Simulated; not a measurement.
**Geometry relaxation of Al7GaN8 (part 1 of 2)**

Al7GaN8 (P3m1, 16 atoms in the cell), computed with DFT PBEsol, scalar-relativistic, plane waves, PAW, no spin polarisation.

The structure was built on a prototype by a generator; it need not be a known phase.

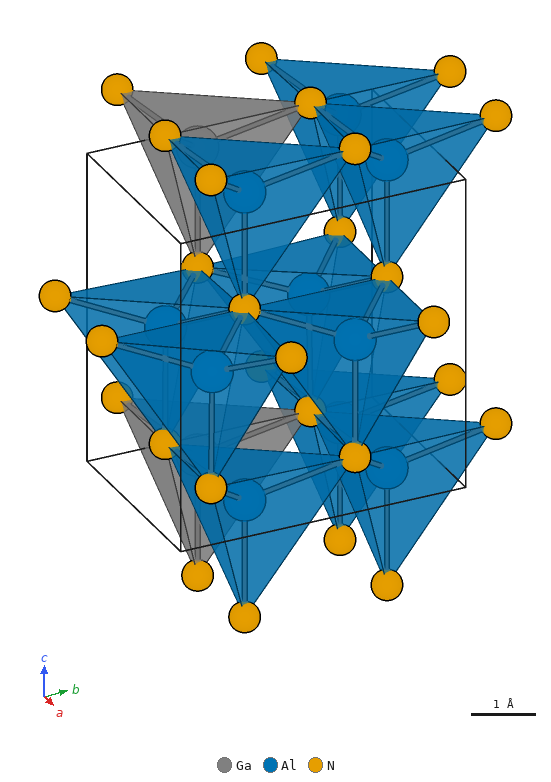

Fig. 1: The structure as given in the input (polyhedral view of the cell of the calculation, set on other vectors, seen slightly off an axis; polyhedra are completed across the faces of the cell).

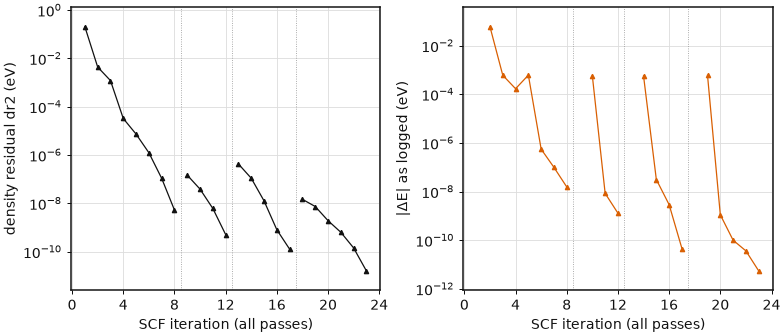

Fig. 2: Convergence of the self-consistent field: density residual dr2 and size of the energy change against the SCF iteration. The dotted lines part the SCF passes of the relaxation: geometry steps, rejected trials and re-solves on a re-selected basis. The passes take 8, 4, 5 and 6 iterations.

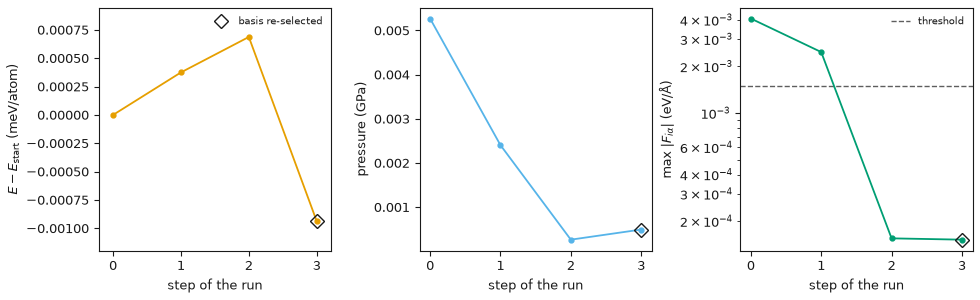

Fig. 3: Progress of the relaxation, step by step (the first geometry is step 0 here and step 1 in the log). Over 2 geometry steps the energy rises by next to nothing (0.0 meV per atom). The largest force component goes from 0.0041 to 0.00015 eV/Å. The pressure goes from 0.01 to 0.00 GPa. No atom moves by more than 0.005 Å. The lattice vectors keep their values. The space group stays P3m1 (No. 156). A last SCF at the same geometry on a re-selected plane-wave basis shifts the energy by next to nothing (0.0 meV per atom). (Atoms are counted from 1 in the order of the input.)

These pictures come from the run below.

### Input file
```yaml
crystal:
  lattice:
    - [0.0, 0.0, -5.0147202517]
    - [3.1211334086, 5.4059616409, 0.0]
    - [3.1211334086, -5.4059616409, 0.0]
  atoms:
    - { symbol: Ga, position: [-0.0006472902, 0.1666666667, 0.3333333333] }
    - { symbol: Al, position: [0.0004223865, 0.1661219524, 0.8330609762] }
    - { symbol: Al, position: [0.0004223865, 0.6669390238, 0.3338780476] }
    - { symbol: Al, position: [0.0004223865, 0.6669390238, 0.8330609762] }
    - { symbol: Al, position: [0.5006670681, 0.3341458799, 0.6682917599] }
    - { symbol: Al, position: [0.5006670681, 0.3341458799, 0.1658541201] }
    - { symbol: Al, position: [0.5009706441, 0.8333333333, 0.6666666667] }
    - { symbol: Al, position: [0.5006670681, 0.8317082401, 0.1658541201] }
    - { symbol: "N", position: [0.6090811122, 0.1666666667, 0.3333333333] }
    - { symbol: "N", position: [0.620582783, 0.1662318603, 0.8331159302] }
    - { symbol: "N", position: [0.620582783, 0.6668840698, 0.3337681397] }
    - { symbol: "N", position: [0.620582783, 0.6668840698, 0.8331159302] }
    - { symbol: "N", position: [0.1218859837, 0.336820886, 0.673641772] }
    - { symbol: "N", position: [0.1218859837, 0.336820886, 0.163179114] }
    - { symbol: "N", position: [0.1199208703, 0.8333333333, 0.6666666667] }
    - { symbol: "N", position: [0.1218859837, 0.826358228, 0.163179114] }
basis:
  ecutwfc: 420
kpoints:
  mp_grid: { grid: [6, 6, 6] }
hamiltonian:
  xc: pbesol
scf:
  occupations: { method: fixed }
output:
  forces: true
  stress: true
  eigenvalues: true
relax:
  adjacent_minimum: "off"
  f_tol: 0.0015
  max_steps: 50
  cell: { stress_tol: 0.02 }
```

Command:
```bash
dft run input.yaml --threads 4 --pin off --max-ram 10240MiB --backend cpu --events-out ev --progress --plain --runs-dir out
```

### The program's output
```
Engine: dft, x86_64-unknown-linux-gnu
Pseudopotentials: kind: paw
Pseudopotential: Ga, paw, valence charge 13, recommended cutoff 420 eV (normal), Ga.paw
Pseudopotential: Al, paw, valence charge 3, recommended cutoff 420 eV (normal), Al.paw
Pseudopotential: N, paw, valence charge 5, recommended cutoff 420 eV (normal), N.paw
Functional definition: PBEsol
  exchange = pbesol_x
  correlation = pbesol_c
Crystal: 16 atoms, lattice volume = 169.224 Å³
Basis set: ecut = 420 eV, 3365 PW (Γ), exchange–correlation on 72×90×90 points (8 copies of the dense FFT grid, shifted against one another)
Bands: 53, of which v1, the nominal top of the filled ones, is band 37 counted from 1 (36 counted from 0)
Symmetry: 6 space group operations
Space group: P3m1 (ITA 156), of the structure as read, at distance tolerance 5.5e-5 Å
k-points: 34 of 216 (time reversal used)
Non-local potential: Ga, projectors of the file, l = 0: 2, l = 1: 2, l = 2: 3, l = 3: 1
Non-local potential: Al, projectors of the file, l = 0: 2, l = 1: 2, l = 2: 1
Non-local potential: N, projectors of the file, l = 0: 2, l = 1: 2, l = 2: 1
PAW form: soft (Blöchl's): semilocal exchange-correlation on the pseudo side does not see the compensation charge
PAW frozen core: Ga, regenerated for the run's functional, and the local potential with it (the file was generated under x = pbe(κ = 0.804, μ = 0.2195149727645171), c = pbe(β = 0.06672455060314922))
PAW frozen core: Al, regenerated for the run's functional, and the local potential with it (the file was generated under x = pbe(κ = 0.804, μ = 0.2195149727645171), c = pbe(β = 0.06672455060314922))
PAW frozen core: N, regenerated for the run's functional, and the local potential with it (the file was generated under x = pbe(κ = 0.804, μ = 0.2195149727645171), c = pbe(β = 0.06672455060314922))
PAW one-centre angular grid: Ga, 590 points (default); XC on 64 Gauss nodes
PAW one-centre angular grid: Al, 110 points (default); XC on 64 Gauss nodes
PAW one-centre angular grid: N, 110 points (default); XC on 64 Gauss nodes
Initial density: superposition of atomic densities (neutral atoms: chi_scale 0, normalization atom), corrected by the library's trained network
Initial wavefunctions: pseudopotential atomic-orbital guess
Functional: x = pbesol(κ = 0.804, μ = 0.12345679012345678), c = pbesol(β = 0.046)
SCF iter   1: F=—  HF=-10464.581085 eV  |F-HF|=—  |Δ(HF+E_count)|=         —  Δρ=1.07e-2  dr2=2.04e-1  ethr=1.77e-3  ⟨swp⟩=4.6  Hψ=6631  notcnv=0  defer=425
preconditioner: auto → Resta (q_TF=auto, 2.377 Å⁻¹)  ε∞=4.1  [insulator: Δε(μ)=3.680 eV  Ē_g=13.915 eV  n_scr=44 (ndim 8)  ℏωp=24.6 eV  f_vac=0.000  ε∞_Penn≈4.1]
SCF iter   2: F=—  HF=-10464.521041 eV  |F-HF|=—  |Δ(HF+E_count)|=   6.00e-2  Δρ=1.66e-3  dr2=4.39e-3  ethr=2.76e-4  ⟨swp⟩=2.2  Hψ=2854  notcnv=0  defer=471
SCF iter   3: F=—  HF=-10464.520431 eV  |F-HF|=—  |Δ(HF+E_count)|=   6.09e-4  Δρ=8.87e-4  dr2=1.21e-3  ethr=5.94e-6  ⟨swp⟩=2.0  Hψ=1812  notcnv=0  defer=472
SCF iter   4: F=—  HF=-10464.520261 eV  |F-HF|=—  |Δ(HF+E_count)|=   1.70e-4  Δρ=1.41e-4  dr2=3.26e-5  ethr=1.64e-6  ⟨swp⟩=2.0  Hψ=2380  notcnv=0  defer=471
SCF iter   5: F=—  HF=-10464.519645 eV  |F-HF|=—  |Δ(HF+E_count)|=   6.16e-4  Δρ=7.62e-5  dr2=7.38e-6  ethr=4.40e-8  ⟨swp⟩=2.0  Hψ=2757  notcnv=0  defer=336
SCF iter   6: F=—  HF=-10464.519645 eV  |F-HF|=—  |Δ(HF+E_count)|=   5.55e-7  Δρ=2.59e-5  dr2=1.25e-6  ethr=9.97e-9  ⟨swp⟩=2.9  Hψ=3045  notcnv=0  defer=336
SCF iter   7: F=—  HF=-10464.519644 eV  |F-HF|=—  |Δ(HF+E_count)|=   9.91e-8  Δρ=8.27e-6  dr2=1.09e-7  ethr=1.69e-9  ⟨swp⟩=2.1  Hψ=2514  notcnv=0  defer=336
SCF iter   8: F=-10464.519644 eV  HF=-10464.519644 eV  |F-HF|=8.11e-10  |Δ(HF+E_count)|=   1.55e-8  Δρ=1.74e-6  dr2=5.29e-9  ethr=1.35e-10  ⟨swp⟩=15.0  Hψ=9924  notcnv=0
SCF 1 converged in 8 iterations: F = -10464.519644 eV  dr2 = 5.29e-9
  greatest PAW one-centre occupation: 0.995 electrons in one spin orbital (limit 2), on the Ga atom at site 0 (counted from 0), in its partial waves of l = 2
relax step   1: F+E_penalty+E_count = -10464.51964441 eV  Δ(F+E_penalty+E_count) = +0.000e0 eV  max|allowed force component| = 4.080e-3 eV/Å  Δτ_max = 0.0000 Å  P = +0.005 GPa  Ω = 169.224 Å³  (8 SCF iters, dr2 threshold 1.00e-7 eV, accepted)
Crystal: 16 atoms, lattice volume = 169.226 Å³
Initial density: handed on by an earlier stage of this run
Initial wavefunctions: those handed on with the density
iter 1 solved again at ethr=1.41e-10 eV; its pass at ethr=3.10e-3 eV (dr2=1.05e-7 eV) is discarded
SCF iter   1: F=—  HF=-10464.520211 eV  |F-HF|=—  |Δ(HF+E_count)|=         —  Δρ=1.24e-5  dr2=1.47e-7  ethr=1.41e-10  ⟨swp⟩=2.1  Hψ=6273  notcnv=0
preconditioner: auto → Resta (q_TF=auto, 2.377 Å⁻¹)  ε∞=4.1  [insulator: Δε(μ)=3.769 eV  Ē_g=13.940 eV  n_scr=44 (ndim 8)  ℏωp=24.6 eV  f_vac=0.000  ε∞_Penn≈4.1]
SCF iter   2: F=—  HF=-10464.519638 eV  |F-HF|=—  |Δ(HF+E_count)|=   5.73e-4  Δρ=5.91e-6  dr2=3.88e-8  ethr=1.41e-10  ⟨swp⟩=2.0  Hψ=2754  notcnv=0
SCF iter   3: F=—  HF=-10464.519638 eV  |F-HF|=—  |Δ(HF+E_count)|=   8.45e-9  Δρ=1.96e-6  dr2=6.14e-9  ethr=5.25e-11  ⟨swp⟩=2.0  Hψ=2708  notcnv=0
SCF iter   4: F=-10464.519638 eV  HF=-10464.519638 eV  |F-HF|=1.38e-10  |Δ(HF+E_count)|=   1.29e-9  Δρ=5.31e-7  dr2=5.12e-10  ethr=1.41e-12  ⟨swp⟩=5.0  Hψ=7734  notcnv=0
SCF 2 converged in 4 iterations: F = -10464.519638 eV  dr2 = 5.12e-10
relax step   2: F+E_penalty+E_count = -10464.51963779 eV  Δ(F+E_penalty+E_count) = +6.617e-6 eV  max|allowed force component| = 2.478e-3 eV/Å  Δτ_max = 0.0001 Å  P = +0.002 GPa  Ω = 169.226 Å³  energy of the carried Pulay correction = -7.753e-6 eV  (4 SCF iters, dr2 threshold 1.04e-9 eV, accepted)
Crystal: 16 atoms, lattice volume = 169.228 Å³
iter 1 solved again at ethr=5.32e-10 eV; its pass at ethr=3.10e-3 eV (dr2=3.94e-7 eV) is discarded
SCF iter   1: F=—  HF=-10464.520207 eV  |F-HF|=—  |Δ(HF+E_count)|=         —  Δρ=1.99e-5  dr2=4.27e-7  ethr=5.32e-10  ⟨swp⟩=2.4  Hψ=5671  notcnv=0
SCF iter   2: F=—  HF=-10464.519633 eV  |F-HF|=—  |Δ(HF+E_count)|=   5.74e-4  Δρ=9.41e-6  dr2=1.10e-7  ethr=5.32e-10  ⟨swp⟩=2.0  Hψ=2728  notcnv=0
SCF iter   3: F=—  HF=-10464.519633 eV  |F-HF|=—  |Δ(HF+E_count)|=   3.13e-8  Δρ=2.89e-6  dr2=1.27e-8  ethr=1.48e-10  ⟨swp⟩=2.0  Hψ=2703  notcnv=0
SCF iter   4: F=—  HF=-10464.519633 eV  |F-HF|=—  |Δ(HF+E_count)|=   2.90e-9  Δρ=7.84e-7  dr2=8.10e-10  ethr=1.71e-11  ⟨swp⟩=2.0  Hψ=2683  notcnv=0
SCF iter   5: F=-10464.519633 eV  HF=-10464.519633 eV  |F-HF|=7.46e-11  |Δ(HF+E_count)|=  4.55e-11  Δρ=2.76e-7  dr2=1.27e-10  ethr=1.00e-12  ⟨swp⟩=6.8  Hψ=7611  notcnv=0
SCF 3 converged in 5 iterations: F = -10464.519633 eV  dr2 = 1.27e-10
relax step   3: F+E_penalty+E_count = -10464.51963265 eV  Δ(F+E_penalty+E_count) = +5.141e-6 eV  max|allowed force component| = 1.547e-4 eV/Å  Δτ_max = 0.0001 Å  P = +0.000 GPa  Ω = 169.228 Å³  energy of the carried Pulay correction = -1.391e-5 eV  (5 SCF iters, dr2 threshold 3.84e-10 eV, accepted)
Initial wavefunctions: pseudopotential atomic-orbital guess (no wavefunctions were taken with the density)
iter 1 solved again at ethr=4.74e-8 eV; its pass at ethr=3.10e-3 eV (dr2=3.51e-5 eV) is discarded
SCF iter   1: F=—  HF=-10464.520264 eV  |F-HF|=—  |Δ(HF+E_count)|=         —  Δρ=4.13e-6  dr2=1.47e-8  ethr=4.74e-8  ⟨swp⟩=3.0  Hψ=10905  notcnv=0  defer=474
preconditioner: auto → Resta (q_TF=auto, 2.377 Å⁻¹)  ε∞=4.1  [insulator: Δε(μ)=3.769 eV  Ē_g=13.964 eV  n_scr=44 (ndim 8)  ℏωp=24.6 eV  f_vac=0.000  ε∞_Penn≈4.1]
SCF iter   2: F=—  HF=-10464.519659 eV  |F-HF|=—  |Δ(HF+E_count)|=   6.04e-4  Δρ=2.49e-6  dr2=7.42e-9  ethr=1.99e-11  ⟨swp⟩=3.0  Hψ=3486  notcnv=0  defer=414
SCF iter   3: F=—  HF=-10464.519659 eV  |F-HF|=—  |Δ(HF+E_count)|=   1.11e-9  Δρ=1.40e-6  dr2=1.93e-9  ethr=1.00e-11  ⟨swp⟩=2.0  Hψ=2328  notcnv=0  defer=414
SCF iter   4: F=—  HF=-10464.519659 eV  |F-HF|=—  |Δ(HF+E_count)|=  1.00e-10  Δρ=8.51e-7  dr2=6.37e-10  ethr=2.61e-12  ⟨swp⟩=1.2  Hψ=1664  notcnv=0  defer=414
SCF iter   5: F=—  HF=-10464.519659 eV  |F-HF|=—  |Δ(HF+E_count)|=  3.64e-11  Δρ=3.95e-7  dr2=1.43e-10  ethr=1.00e-12  ⟨swp⟩=1.0  Hψ=1496  notcnv=0  defer=414
SCF iter   6: F=-10464.519659 eV  HF=-10464.519659 eV  |F-HF|=1.82e-12  |Δ(HF+E_count)|=  5.46e-12  Δρ=1.34e-7  dr2=1.60e-11  ethr=1.00e-12  ⟨swp⟩=14.9  Hψ=11629  notcnv=0
SCF 4 converged in 6 iterations: F = -10464.519659 eV  dr2 = 1.60e-11
relax step   4: F+E_penalty+E_count = -10464.51965917 eV  Δ(F+E_penalty+E_count) = -2.652e-5 eV  max|allowed force component| = 1.523e-4 eV/Å  Δτ_max = 0.0000 Å  P = +0.000 GPa  Ω = 169.228 Å³  stress off target by 2.36e-3 GPa  SCF on the basis re-selected at this cell (its energy is not comparable with the rows above)  (6 SCF iters)
basis re-selected at this cell: Δ(F+E_penalty+E_count) = -2.652e-5 eV, ΔP = +0.000 GPa vs the last step (what re-selecting the basis moved, of the pressure what is left beyond the Pulay correction that the steps carried, after the strain that the cell walked since its last selection, with what the two solves' SCF thresholds leave and, on support functions, any second-order correction that the steps lacked; it is no measure of the basis error at this ecutwfc). This SCF's stress stands 2.36e-3 GPa from its target on what of the cell is left free (relax.cell.stress_tol is 2.00e-2 GPa) and its largest allowed force component is 1.52e-4 eV/Å (relax.f_tol is 1.50e-3 eV/Å): within both
SCF converged after 6 iterations
Free energy (F): -10464.519659 eV
Harris-Foulkes:  -10464.519659 eV  (|F-HF|=1.82e-12)
Internal energy: -10464.519659 eV  (E = F + TS)
E sigma→0 (E₀):  -10464.519659 eV
Fermi energy:    7.349445 eV
```

The PBEsol cell relaxation behind this (16 atoms in its input) took 33 s of wall time on 4 threads of Intel Xeon at 2.7 GHz, with a peak memory of 0.69 GiB. The host was shared, and the program was a development build.
